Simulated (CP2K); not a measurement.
# triplet CH4S2 at 3 levels

We compute a comparison of 3 runs (UHF/3-21G, AM1, GFN1-xTB) of triplet CH4S2. 

Program for the calculation: CP2K 2026.2.

8 further runs of the same task are left out: 7 that didn't finish, 1 set aside as unsound or not needed.

## 1. The system as given

CH4S2 has 7 atoms, charge 0, and is taken as a triplet. As SMILES of the parent species, `CSS`. The coordinates come from a PBE0-D4/def2-TZVP relaxation. This is one conformer, not always the lowest. That shape belongs to the parent species and isn't relaxed for this state.

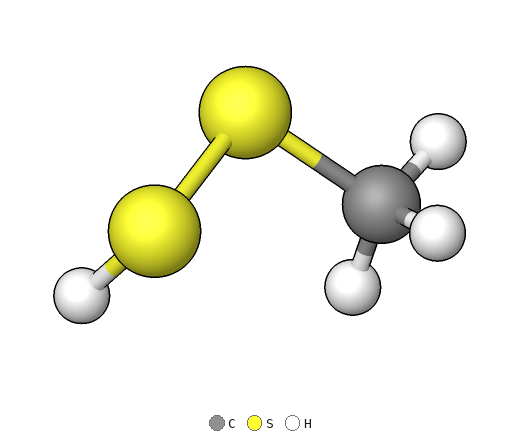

Viewed from a chosen angle; carbon grey, sulfur yellow, hydrogen white.

## 2. The energy at UHF/3-21G (run 1)

Input file qs.inp:

```
&GLOBAL
   PROJECT qs
   RUN_TYPE ENERGY
   PRINT_LEVEL MEDIUM
&END GLOBAL
&FORCE_EVAL
   METHOD QS
   &DFT
      BASIS_SET_FILE_NAME ./3_21g.basis
      POTENTIAL_FILE_NAME POTENTIAL
      CHARGE 0
      MULTIPLICITY 3
      LSD T
      &QS
         METHOD GAPW
         EPS_DEFAULT 1.0E-10
      &END QS
      # real-space grids
      &MGRID
         CUTOFF 280
         REL_CUTOFF 50
         NGRIDS 4
      &END MGRID
      # isolated system
      &POISSON
         PERIODIC NONE
         POISSON_SOLVER MULTIPOLE
      &END POISSON
      &SCF
         SCF_GUESS ATOMIC
         EPS_SCF 1.0E-07
         MAX_SCF 150
         ADDED_MOS 10
         &DIAGONALIZATION
            ALGORITHM STANDARD
         &END DIAGONALIZATION
         &MIXING
            METHOD DIRECT_P_MIXING
            ALPHA 0.4
         &END MIXING
      &END SCF
      # functional
      &XC
         &XC_FUNCTIONAL NONE
         &END XC_FUNCTIONAL
         &HF
            FRACTION 1
            &SCREENING
               EPS_SCHWARZ 1.0E-10
               SCREEN_ON_INITIAL_P F
            &END SCREENING
            &INTERACTION_POTENTIAL
               POTENTIAL_TYPE COULOMB
            &END INTERACTION_POTENTIAL
            &MEMORY
               MAX_MEMORY 1050
            &END MEMORY
         &END HF
      &END XC
      &PRINT
         &MOMENTS
            PERIODIC F
            REFERENCE COM
            MAX_MOMENT 1
         &END MOMENTS
         &MO ON
            ENERGIES T
            OCCUPATION_NUMBERS T
            NDIGITS 6
            &EACH
               QS_SCF 0
            &END EACH
            ADD_LAST NUMERIC
         &END MO
         &LOWDIN ON
         &END LOWDIN
         &HIRSHFELD OFF
         &END HIRSHFELD
      &END PRINT
   &END DFT
   &SUBSYS
      &CELL
         ABC [angstrom] 10.5 10.1 9.2
         PERIODIC NONE
      &END CELL
      &COORD
         UNIT bohr
         C     -1.4318455     1.0034446    -0.4809353
         S      0.7761105     0.5922402     2.0798326
         S      3.6639900    -1.3456740     0.4304796
         H     -2.2119244    -0.8042674    -1.0848918
         H     -0.5391389     1.9639924    -2.0675494
         H     -2.9526971     2.1849013     0.2641837
         H      2.8111566    -3.7231384     0.7721421
      &END COORD
      &TOPOLOGY
         &CENTER_COORDINATES
         &END CENTER_COORDINATES
      &END TOPOLOGY
      &KIND C
         BASIS_SET 3-21G
         POTENTIAL ALL
         LEBEDEV_GRID 194
         RADIAL_GRID 100
      &END KIND
      &KIND S
         BASIS_SET 3-21G
         POTENTIAL ALL
         LEBEDEV_GRID 194
         RADIAL_GRID 100
      &END KIND
      &KIND H
         BASIS_SET 3-21G
         POTENTIAL ALL
         LEBEDEV_GRID 194
         RADIAL_GRID 100
      &END KIND
   &END SUBSYS
&END FORCE_EVAL
```

Started as:

```bash
$ OMP_NUM_THREADS=1 cp2k.psmp -i qs.inp -o qs.out
```

What it wrote:

```text
CP2K| version string:                                       CP2K version 2026.2
[...]
 GLOBAL| Method name                                                        CP2K
[...]
 GLOBAL| Run type                                                         ENERGY
[...]
 DFT| Spin unrestricted (spin-polarized) Kohn-Sham calculation               UKS
 DFT| Multiplicity                                                             3
[...]
 DFT| Charge                                                                   0
[...]
 QS| Method:                                                                GAPW
[...]
 QS| Density cutoff [a.u.]:                                                140.0
[...]
 QS| Relative density cutoff [a.u.]:                                        25.0
[...]
                             - Atoms:                                          7
[...]
                             - Spherical basis functions:                     43
[...]
 Number of electrons:                                                         22
[...]
     1 P_Mix/Diag. 0.40E+00    0.7     0.62487982      -831.8734460360 -8.32E+02
[...]
    26 DIIS/Diag.  0.65E-07    0.4     0.00000005      -830.9154156954  3.41E-13
  *** SCF run converged in    26 steps ***
[...]
  Overlap energy of the core charge distribution:               0.00000288216561
  Self energy of the core charge distribution:               -378.64162671220885
  Core Hamiltonian energy:                                   -457.58571545733776
  Hartree energy:                                             108.26970156690844
  Exchange-correlation energy:                                  0.00000000000000
  Hartree-Fock Exchange energy:                               -56.64523491465982
[...]
  Ideal and single determinant S**2 :                    2.000000       2.012410
[...]
                     Mulliken Population Analysis
 #  Atom  Element  Kind  Atomic population (alpha,beta) Net charge  Spin moment
       1     C        1         3.382691     3.544949    -0.927640    -0.162259
       2     S        2         8.506147     7.107678     0.386176     1.398469
       3     S        2         8.516496     7.865796    -0.382291     0.650700
       4     H        3         0.381049     0.346603     0.272348     0.034446
       5     H        3         0.376348     0.335154     0.288498     0.041193
       6     H        3         0.368591     0.358069     0.273340     0.010522
       7     H        3         0.468679     0.441751     0.089570     0.026928
 # Total charge and spin       22.000000    20.000000    -0.000000     2.000000
[...]
  Dipole moment [Debye]
    X= -0.4151233E+01 Y=  0.3722283E+00 Z= -0.4193127E+00  Total=      4.1889269
 ENERGY| Total FORCE_EVAL ( QS ) energy [hartree]           -830.915415695399133
[...]
```

Wall time 11 s (1 thread of Arm Neoverse V1, shared host); peak memory 0.54 GiB.

## 3. A single-point energy at AM1 (run 2)

Input file job.inp:

```
&FORCE_EVAL
  METHOD QUICKSTEP
  &DFT
    MULTIPLICITY 3
    SPIN_POLARIZED T
    &QS
      METHOD AM1
      EPS_DEFAULT 1.0E-10
      &SE
        &COULOMB
          CUTOFF [angstrom] 50
          RC_RANGE [angstrom] 0
        &END COULOMB
        &EXCHANGE
          CUTOFF [angstrom] 50
          RC_RANGE [angstrom] 0
        &END EXCHANGE
      &END SE
    &END QS
    &POISSON
      PERIODIC NONE
      POISSON_SOLVER ANALYTIC
    &END POISSON
    ! self-consistent field
    &SCF
      SCF_GUESS ATOMIC
      EPS_SCF 1.0E-07
      MAX_SCF 40
      &OT
        MINIMIZER CG
        PRECONDITIONER FULL_SINGLE_INVERSE
      &END OT
      &OUTER_SCF
        EPS_SCF 1.0E-07
        MAX_SCF 10
      &END OUTER_SCF
    &END SCF
    ! extra output
    &PRINT
      &MOMENTS
        PERIODIC F
        REFERENCE COM
        MAX_MOMENT 1
      &END MOMENTS
      &MO_CUBES
        NLUMO 3
        NHOMO -1
        WRITE_CUBE F
      &END MO_CUBES
      &HIRSHFELD OFF
      &END HIRSHFELD
    &END PRINT
  &END DFT
  ! atoms, cell and kinds
  &SUBSYS
    &CELL
      ABC 13.5 13.1 12.2
      PERIODIC NONE
    &END CELL
    &COORD
      C     -0.757700     0.531000    -0.254500
      S      0.410700     0.313400     1.100600
      S      1.938900    -0.712100     0.227800
      H     -1.170500    -0.425600    -0.574100
      H     -0.285300     1.039300    -1.094100
      H     -1.562500     1.156200     0.139800
      H      1.487600    -1.970200     0.408600
    &END COORD
    &TOPOLOGY
      &CENTER_COORDINATES
      &END CENTER_COORDINATES
    &END TOPOLOGY
  &END SUBSYS
&END FORCE_EVAL

&GLOBAL
  PROJECT_NAME job
  RUN_TYPE ENERGY
  PRINT_LEVEL MEDIUM
&END GLOBAL
```

Started as:

```bash
$ OMP_NUM_THREADS=1 cp2k.psmp -i job.inp -o job.out
```

What it wrote:

```text
CP2K| version string:                                       CP2K version 2026.2
[...]
 GLOBAL| Method name                                                        CP2K
[...]
 GLOBAL| Run type                                                         ENERGY
[...]
                             - Atoms:                                          7
[...]
                             - Spherical basis functions:                     16
[...]
 Number of electrons:                                                         11
[...]
     1 OT CG       0.80E-01    0.0     0.14732324       -18.2796449947 -1.83E+01
[...]
    35 OT CG       0.89E+00    0.0     0.00000007       -21.0042023716 -1.54E-12
  *** SCF run converged in    35 steps ***
  Core-core repulsion energy [eV]:                            911.26619025782747
  Core Hamiltonian energy [eV]:                              -903.49437517978947
  Two-electron integral energy [eV]:                        -1158.65045682545701
  Electronic energy [eV]:                                   -1482.81960359251798
  Total energy [eV]:                                         -571.55341333469050
  Atomic reference energy [eV]:                               572.07255729335475
  Heat of formation [kcal/mol]:                                11.97174503893678
[...]
 SE_DIPOLE| Moment [Debye]          4.05802988      -0.30065829      -0.60605562
 SE_DIPOLE| Derivative [a.u.]       0.00000000       0.00000000       0.00000000
 *** WARNING in qs_scf_post_se.F:140 :: Printing of MO cube files not ***
 *** implemented for Semi-Empirical method.                           ***
 ENERGY| Total FORCE_EVAL ( QS ) energy [hartree]            -21.004202371610759
[...]
```

Run time: 1.8 s. Hardware: 1 thread of Arm Neoverse V1, shared host.

## 4. The energy at GFN1-xTB (run 3)

Input file molecule.inp:

```
&FORCE_EVAL
  METHOD Quickstep
  &DFT
    MULTIPLICITY 3
    SPIN_POLARIZED T
    # Quickstep
    &QS
      METHOD XTB
      EPS_DEFAULT 1.0E-10
      &XTB
        GFN_TYPE 1
        CHECK_ATOMIC_CHARGES F
      &END
    &END
    # isolated system
    &POISSON
      PERIODIC NONE
      POISSON_SOLVER ANALYTIC
    &END
    # self-consistent field
    &SCF
      SCF_GUESS ATOMIC
      EPS_SCF 1.0E-07
      MAX_SCF 40
      &OT
        MINIMIZER CG
        PRECONDITIONER FULL_SINGLE_INVERSE
      &END
      &OUTER_SCF
        EPS_SCF 1.0E-07
        MAX_SCF 10
      &END
    &END
    &PRINT
      &MOMENTS
        PERIODIC F
        REFERENCE COM
        MAX_MOMENT 1
      &END
      &MO_CUBES
        NLUMO 3
        NHOMO -1
        WRITE_CUBE F
      &END
      &HIRSHFELD OFF
      &END
    &END
  &END
  &SUBSYS
    # box in angstrom
    &CELL
      ABC 11.5 11.1 10.2
      PERIODIC NONE
    &END
    &COORD
      C      4.804100     6.488000     4.842250
      S      5.972500     6.270400     6.197350
      S      7.500700     5.244900     5.324550
      H      4.391300     5.531400     4.522650
      H      5.276500     6.996300     4.002650
      H      3.999300     7.113200     5.236550
      H      7.049400     3.986800     5.505350
    &END
  &END
&END

&GLOBAL
  PROJECT_NAME molecule
  RUN_TYPE ENERGY
  PRINT_LEVEL MEDIUM
&END
```

Started as:

```bash
$ OMP_NUM_THREADS=1 cp2k.psmp molecule.inp > molecule.out
```

What it wrote:

```text
CP2K| version string:                                       CP2K version 2026.2
[...]
 GLOBAL| Method name                                                        CP2K
[...]
 GLOBAL| Run type                                                         ENERGY
[...]
                             - Atoms:                                          7
[...]
                             - Spherical basis functions:                     30
[...]
 Number of electrons:                                                         11
[...]
     1 OT CG       0.80E-01    0.0     0.02759212       -11.4432227362 -1.14E+01
[...]
    35 OT CG       0.18E+00    0.0     0.00000007       -11.4910315723 -7.69E-13
  *** SCF run converged in    35 steps ***
[...]
 TB_DIPOLE| Moment [Debye]         -0.96984855      -0.46440226      -0.47558012
 TB_DIPOLE| Derivative [a.u.]       0.00000000       0.00000000       0.00000000
[...]
 ENERGY| Total FORCE_EVAL ( QS ) energy [hartree]            -11.491031572334743
[...]
```

It took 1.1 s on 1 thread of Arm Neoverse V1, shared host.

## 5. All runs side by side

| run | level | scheme | iteration cap | energy (Eh) | dipole moment (D) | HOMO energy (eV) | wall time |
| --- | --- | --- | --- | --- | --- | --- | --- |
| 1 | UHF/3-21G | GAPW | 150 | -830.915416 | 4.19 | -5.60 | 11 s |
| 2 | AM1 | – | 40 | -21.004202 | 4.11 | – | 1.8 s |
| 3 | GFN1-xTB | – | 40 | -11.491032 | 1.18 | -6.14 | 1.1 s |

## 6. Outcome

| quantity | value |
| --- | --- |
| run 3: total energy | -11.49103 Eh |
| run 3: dipole moment (from atomic charges alone) | 1.18 D |
| run 3: HOMO energy (highest over α and β) | -6.14 eV |
| run 3: dispersion energy | -5.71 kJ/mol |

What this shows: The dipole moment (its size) runs from 1.18 D (GFN1-xTB) to 4.19 D (UHF/3-21G). The two ends differ in method and basis and Hamiltonian. Some of these are taken from atomic charges alone. Force-field and semi-empirical energies have zeros of their own, so their totals don't compare. All runs together took 14 s, the longest 11 s.
